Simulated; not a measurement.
# 48SiO₂–36B₂O₃–8MgO–8CaO (mol %) glass: distribution of bond angles

A 48SiO₂–36B₂O₃–8MgO–8CaO (mol %) glass at 2.41 g/cm³. The cell comes from a melt at 3000 K, run with Guillot and Sator's pair potential (2007) with the boron terms of Wang and co-workers (2018) and cooled to 300 K at 50 K/ps; the structure is a snapshot at 300 K.

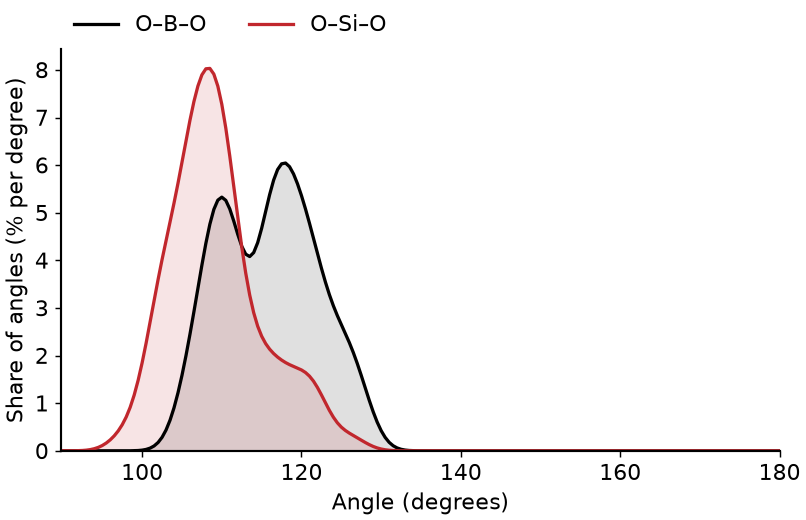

The O–B–O angles average 115.9° with a standard deviation of 5.9°; 14 of the 18 B atoms have three neighbours and 4 four, counted to 1.9 Å. The O–Si–O angles average 109.3° with a standard deviation of 5.7°; nearly all Si atoms have four neighbours. The curves are smoothed by 2°.

Unless a measurement is named, the values are calculated.

The run (SCF, PBE, Ca2Mg2Si12B18O55, 89 atoms, k-mesh 1×1×1, cutoff 420 eV) took 15 s on 4 threads of Arm Neoverse V1, shared host.
